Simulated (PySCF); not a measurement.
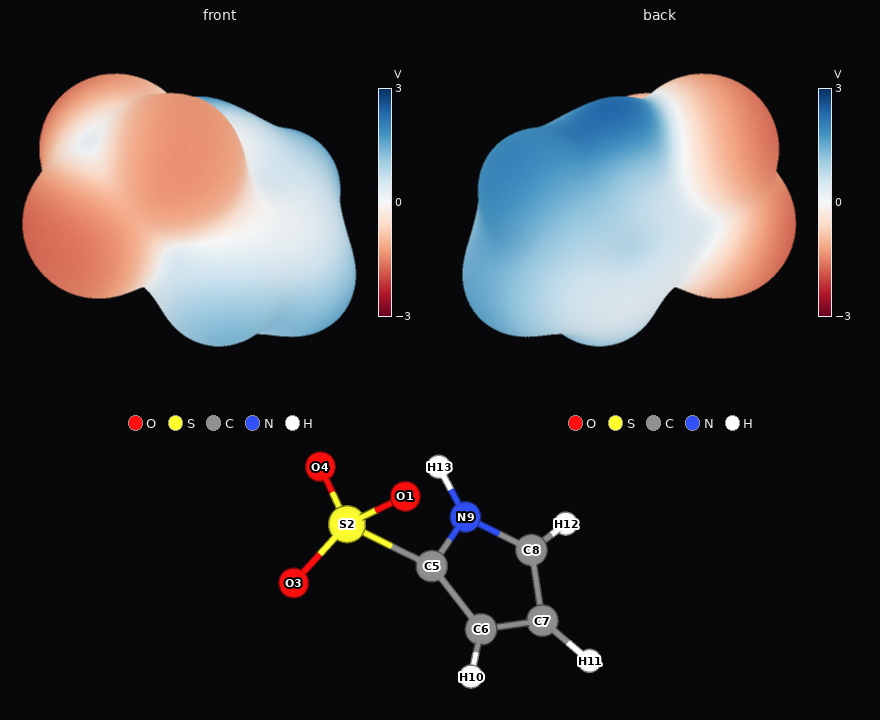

C4H4NO3S (SMILES [O]S(=O)(=O)c1ccc[nH]1) (doublet). The molecular electrostatic potential painted on the density surface at 0.001 e/bohr³, seen from the front and from behind; the colour scale runs from red (negative) to blue (positive). The bare structure is drawn below in the same view.

Geometry: GFN2-xTB.

All numbers below come from PySCF 2.14.0, density-fitted response routines, UKS B3LYP, pcH-1 on C H N O S, non-relativistic, mean-field spin-orbit, GIAO.

```xyz
13

O     1.9499   -0.2067    1.3567
S     2.1432   -0.0341   -0.0977
O     2.8229    1.1425   -0.5298
O     2.3237   -1.2493   -0.8431
C     0.3495    0.1941   -0.0924
C    -0.5405    1.1932    0.2772
C    -1.8104    0.6216    0.1980
C    -1.6472   -0.7234   -0.1198
N    -0.3264   -0.9662   -0.2460
H    -0.2890    2.2079    0.5056
H    -2.7441    1.1233    0.3566
H    -2.3877   -1.4826   -0.2807
H     0.1515   -1.8197   -0.5022
```

Describe the electrostatic potential map.

Answer. The most negative region (about −1.7 V) lies over O3, the most positive (about +2.3 V) over H13. O3 is a likely acceptor of a hydrogen bond.

The PySCF run behind this (13 atoms in its input) needed 93 s on one thread of Arm Neoverse V2, with a peak memory of 0.96 GiB. The host was shared with other jobs, which can slow a run.
